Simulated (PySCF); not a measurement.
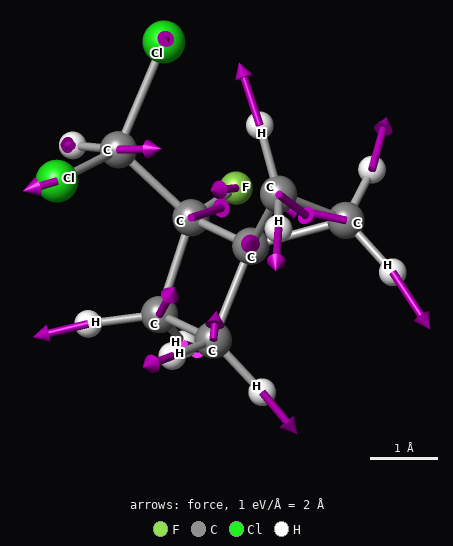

Starting geometry of C₇H₉Cl₂F with the computed forces as purple arrows. The picture is a ball-and-stick view, seen at a tilt.

The start comes from GFN2-xTB.

Computed with PBE0-D3(BJ)/def2-SVP geometry optimisation, gas phase (PySCF 2.14.0, density-fitted response routines). 

Is this structure relaxed? If not, where do the atoms go?

It isn't relaxed: the largest force vector, on a C atom, is 0.60 eV/Å. The final displacements have little in common with the starting forces (cosine between the two patterns 0.20). The largest move after the best rigid fit is that of an H atom, 0.090 Å. Largest moves by element: H 0.090 Å, Cl 0.075 Å, F 0.062 Å, C 0.041 Å. Near-neighbour distances that change, for instance: C–H 1.079 → 1.093 Å, C–F 1.385 → 1.375 Å, C–Cl 1.767 → 1.774 Å, C–C 1.539 → 1.545 Å. Bond angles that change, for instance: C–C–C 125.6° → 123.2°. Over 4 geometry steps the energy falls by 1.08 kcal/mol.

Time and hardware: the PBE0-D3(BJ)/def2-SVP geometry optimisation behind this (19 atoms in its input) took 1.7 min of wall time on one thread of Arm Neoverse V2, with a peak memory of 0.92 GiB. The host was shared with other jobs, which can slow a run.
